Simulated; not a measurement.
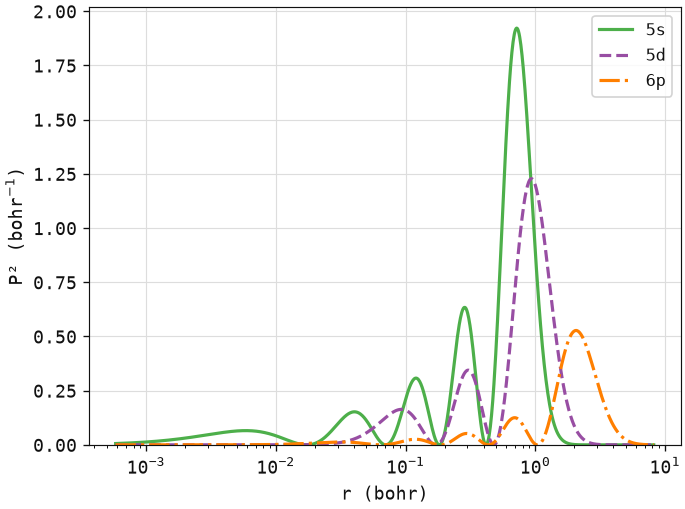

Atomic radon (Rn); electrons: [Xe] 4f14 5d10 6s2 6p6. All numbers are computed, not measured: scalar-relativistic Kohn-Sham, PBE, spin-unpolarised, spherical densities, finite nucleus (the in-house radial solver).

The plot shows the radial probability densities P² of 6p, 5d and 5s.

### Read the plot.

5s: outer maximum at 0.720 bohr, ⟨r⟩ = 0.769 bohr, 4 nodes, eigenvalue −201.4 eV; 5d: outer maximum at 0.935 bohr, ⟨r⟩ = 1.08 bohr, 2 nodes, eigenvalue −46.3 eV; 6p: outer maximum at 2.06 bohr, ⟨r⟩ = 2.48 bohr, 4 nodes, eigenvalue −7.72 eV.

Timing: the run behind this needed 0.15 s (wall time) on one thread (processor not recorded).
